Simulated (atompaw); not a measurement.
Run report: Ac, pseudopotential generation

System: actinium (Ac, Z = 89), core [Xe] 4f14 5d10, reference valence 5f0 6s2 6p6 6d1 7s0 7p0 (an ion of charge +2), valence charge 11.
Method: PAW (atompaw) potential, PBEsol, scalar-relativistic, made with atompaw 4.2.0.5.

**The input**
```
Ac 89
GGA-PBESOL scalarrelativistic loggrid 2001 logderivrange -6 5 276
7 7 6 5 0 0
7 0 0
7 1 0
6 2 1
5 3 0
0 0 0
c
c
c
c
c
v
v
c
c
c
c
v
v
c
c
c
v
c
v
3
3.00 2.55 2.65 1.50
n
n
y
1.1
n
y
0.8
n
custom polynom gramschmidtortho sinc
4 0 troulliermartins
2.65
3.00
3.00
3.00
2.80
3.00
3.00
1.35
```

The lines that ask for output files, and the closing END, are left off the end of the input.

Hardware: 1 CPU thread, shared host.

Launched with:
```bash
atompaw < Ac.input > Ac.log
```

**Log**
```
 Completed calculations for Ac (AE)

 Exchange-correlation type: GGA, Perdew-Burke-Ernzerhof modified (PBEsol)

 Radial integration grid is logarithmic
 r0 =   7.7773785E-05 h =   6.9218669E-03   n =      2001 rmax =   8.0000000E+01

 Scalar relativistic calculation

 AEatom converged in  31 iterations
   nz     =  89.00
   delta  =       7.306762386996E-15

 All Electron Orbital energies:
  n  l      occupancy      energy
  1  0      2.0000000E+00 -7.8718726E+03
  2  0      2.0000000E+00 -1.4539797E+03
  3  0      2.0000000E+00 -3.6325999E+02
  4  0      2.0000000E+00 -9.0930050E+01
  5  0      2.0000000E+00 -2.0240152E+01
  6  0      2.0000000E+00 -3.9065136E+00
  7  0      0.0000000E+00 -1.0165975E+00
  2  1      6.0000000E+00 -1.2206692E+03
  3  1      6.0000000E+00 -2.9795832E+02
  4  1      6.0000000E+00 -6.9581082E+01
  5  1      6.0000000E+00 -1.3793972E+01
  6  1      6.0000000E+00 -2.3901295E+00
  7  1      0.0000000E+00 -6.9720875E-01
  3  2      1.0000000E+01 -2.3853720E+02
  4  2      1.0000000E+01 -4.7162386E+01
  5  2      1.0000000E+01 -6.8126109E+00
  6  2      1.0000000E+00 -9.7992566E-01
  4  3      1.4000000E+01 -2.3037109E+01
  5  3      0.0000000E+00 -8.9389520E-01

 Total energy
   Total                    :   -51393.59999225477077

 ---
 Completed calculations for Ac (SC)

 Exchange-correlation type: GGA, Perdew-Burke-Ernzerhof modified (PBEsol)

 Radial integration grid is logarithmic
 r0 =   7.7773785E-05 h =   6.9218669E-03   n =      2001 rmax =   8.0000000E+01

 Scalar relativistic calculation

 SCatom converged in   4 iterations
   nz     =  89.00
   delta  =       2.458400628409E-17

 Valence Electron Orbital energies:
  n  l      occupancy      energy
   6  0      2.0000000E+00 -3.9065136E+00
   7  0      0.0000000E+00 -1.0165975E+00
   6  1      6.0000000E+00 -2.3901295E+00
   7  1      0.0000000E+00 -6.9720875E-01
   6  2      1.0000000E+00 -9.7992567E-01
   5  3      0.0000000E+00 -8.9389519E-01

 Total energy
   Total                    :   -51393.59999226279615
   Valence                  :     -923.36092289977364

 PAW parameters:
       lmax =            3
         rc =    3.0072825035512536
        irc =         1527
   rc_shape =    2.5646690553630349
    rc_vloc =    2.6549871452868516
    rc_core =    1.5050473335635723
   Vloc: Norm-conserving Troullier-Martins with l= 4;e=   0.0000E+00
   Projector type: polynomial pseudization + Gram-Schmidt ortho.
   Sinc^2 compensation charge shape zeroed at   2.5647E+00

 Number of basis functions     8
 No.   n  nodes  l      Energy         Cp coeff         Occ
  1    6    5    0   -0.3906514E+01  0.1000000E+01  0.2000000E+01
  2    7    6    0   -0.1016598E+01  0.1741050E+00  0.0000000E+00
  3    6    4    1   -0.2390129E+01  0.1000000E+01  0.6000000E+01
  4    7    5    1   -0.6972087E+00  0.8330236E-01  0.0000000E+00
  5    6    3    2   -0.9799257E+00  0.1000000E+01  0.1000000E+01
  6  999    4    2    0.1100000E+01  0.1093351E+00  0.0000000E+00
  7    5    1    3   -0.8938952E+00  0.1000000E+01  0.0000000E+00
  8  999    2    3    0.8000000E+00  0.1178251E+01  0.0000000E+00

 Eigenvalues of overlap operator (in the basis of projectors):
    1        1.40074558E-01
    2        3.99115011E-01
    3        1.25275115E+00
    4        3.47322964E+00
    5        8.45642007E+00
    6        1.14548195E+01
    7        1.55262229E+01
    8        4.30265253E+01

 Orbital leakage outside PAW augmentation regions
   orb  is_core?  %out_of_sphere
   1 0    T           0.00
   2 0    T           0.00
   3 0    T           0.00
   4 0    T           0.00
   5 0    T           0.00
   6 0    F           1.14
   7 0    F          74.82
   2 1    T           0.00
   3 1    T          -0.00
   4 1    T          -0.00
   5 1    T           0.00
   6 1    F           6.54
   7 1    F          90.48
   3 2    T           0.00
   4 2    T           0.00
   5 2    T           0.01
   6 2    F          41.92
   4 3    T           0.00
   5 3    F           9.78

 Summary of PAW energies
   Total valence energy     :   -923.36092369723372
   Smooth energy            :    -20.17609587734387
   One center               :   -903.18482781988985
   Smooth kinetic           :     13.18683887924984
   Vloc energy              :    -16.94678708019489
   Smooth exch-corr         :    -23.21768497259568
   One-center xc            :   -852.96212751312726
```

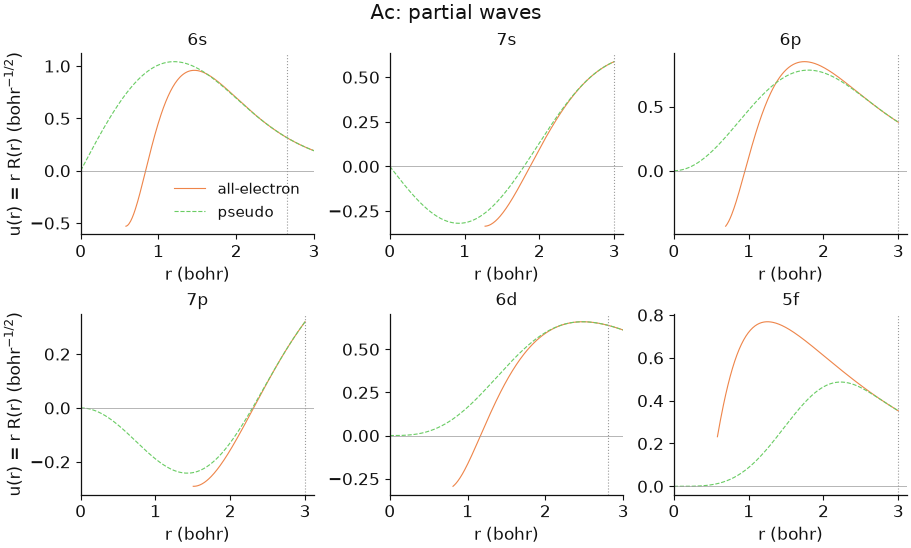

Fig. 1: All-electron valence functions (solid) with their pseudo partners (dashed). Dotted lines mark the matching radii. The innermost oscillations of some all-electron curves aren't drawn. Pseudo-waves: 6s has no node; 7s has a node at about 1.8 bohr; 6p has no node; 7p has a node at about 2.3 bohr; 6d has no node; 5f has no node. A node in 7s and 7p is allowed, since a lower shell of the same l is also in the valence.

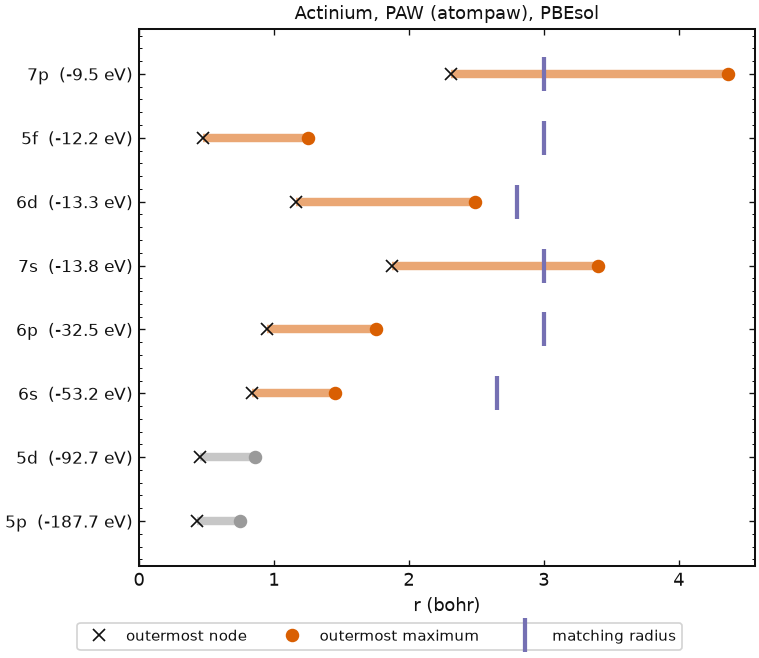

Fig. 2: Outer shells of the all-electron reference atom: each bar runs from the outermost node (or the nucleus) to the outermost maximum of u(r); the tick is the radius chosen for the pseudo-wave. Shells without a tick have no pseudo-wave of their own. Levels, nodes and maxima are from ld1.x, scalar-relativistic.

- Radii against the shells: 6s: 2.65 bohr, outside the maximum; 6p: 3.00 bohr, outside the maximum; 7s: 3.00 bohr, between node and maximum; 6d: 2.80 bohr, outside the maximum; 5f: 3.00 bohr, outside the maximum; 7p: 3.00 bohr, between node and maximum.

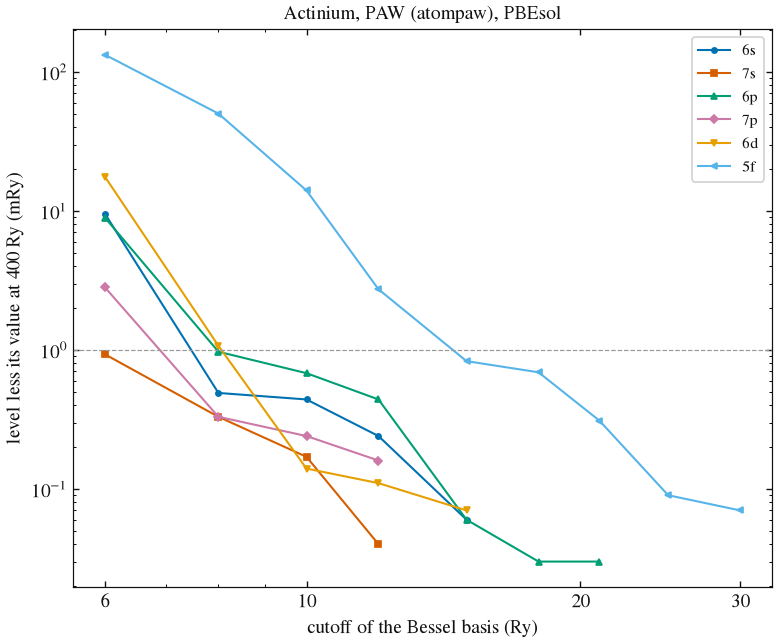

Fig. 3: The pseudo-atom Hamiltonian at the reference potential is diagonalised in spherical Bessel functions (20 bohr box) up to the cutoff. Curves: distance of each valence level from its value at 400 Ry.

- Cutoffs from which each level stays within 1 mRy: 6s: 8 Ry; 7s: 6 Ry or less; 6p: 8 Ry; 7p: 8 Ry; 6d: 10 Ry; 5f: 15 Ry.
- Hardest occupied shell: 6d: its level needs 10 Ry to come within 1 mRy, against 8 Ry for 6s.
- Cutoffs for 10 and 1 mRy in the occupation-weighted sum of levels: 8 Ry and 15 Ry, on the ladder of cutoffs that was run.

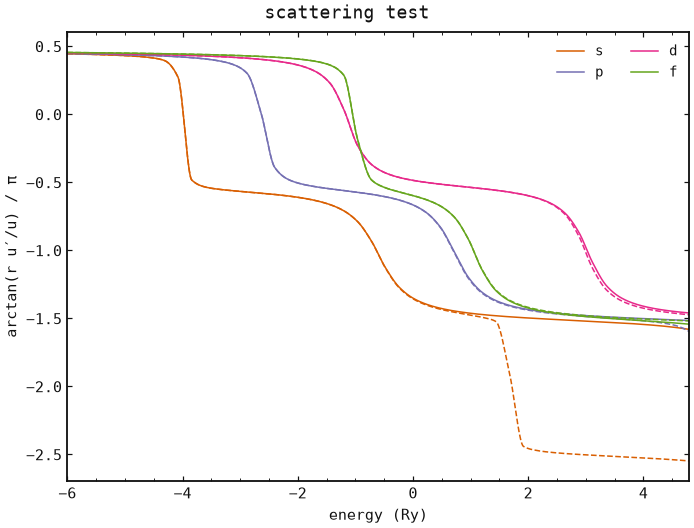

Fig. 4: Unwrapped phase arctan(r u′/u) in units of π against energy, all-electron (solid) and pseudo (dashed); the pseudo phase is matched to the all-electron one at the reference energy. Here u = r R(r). A near-vertical step is a level narrower than the spacing of the points behind the curves.

- First channel to depart above its reference energy: the s channel: its phase error passes 0.05 rad 2.1 Ry above its reference energy, against 3.7 Ry for d.
- Range over which the phases agree within 0.05 rad: s: up to about 1.1 Ry; p: up to about 4.0 Ry; d: up to about 2.7 Ry; f: up to about 4.3 Ry.

**Summary**

- outcome: generated, with a spurious state above the valence levels
- cutoffs needed: 8 Ry and 15 Ry (the cutoffs, on a coarse ladder, from which the occupation-weighted sum of valence levels, in a spherical-Bessel basis at the reference potential, stays within 10 and 1 mRy of its value at 400 Ry); ghost states and empty shells don't enter this sum
- ghost test: no ghost state below the valence levels in the s, p, d, f channels (spherical-Bessel basis up to 400 Ry, 20 bohr box)
- lowest eigenvalue of the overlap operator S in a Bessel basis (separate test): 0.62 (s channel)
- overlap eigenvalues printed by atompaw (projector basis): 0.14, 0.399, 1.25, 3.47, 8.46, 11.5, 15.5, 43
- share of each valence orbital outside the PAW sphere: 6s 1 %, 7s 75 %, 6p 7 %, 7p 90 %, 6d 42 %, 5f 10 %
- clearest signs, in the scattering phases, of states that the all-electron atom lacks: s near 1.3 Ry
- range over which the phases arctan(r u′/u) at the test radius agree within 0.05 rad (a looser test near the poles than one of phase shifts): s: up to about 1.1 Ry; p: up to about 4.0 Ry; d: up to about 2.7 Ry; f: up to about 4.3 Ry
- valence energy, all-electron and PAW: −923.3609 and −923.3609 Ry
- wall time: 10 s

**Remarks**

The Bessel test looks below the valence levels only. The scattering phases show an s state near 1.3 Ry, 2.3 Ry above the channel's reference energy, that the all-electron atom lacks; it spoils states at that energy.
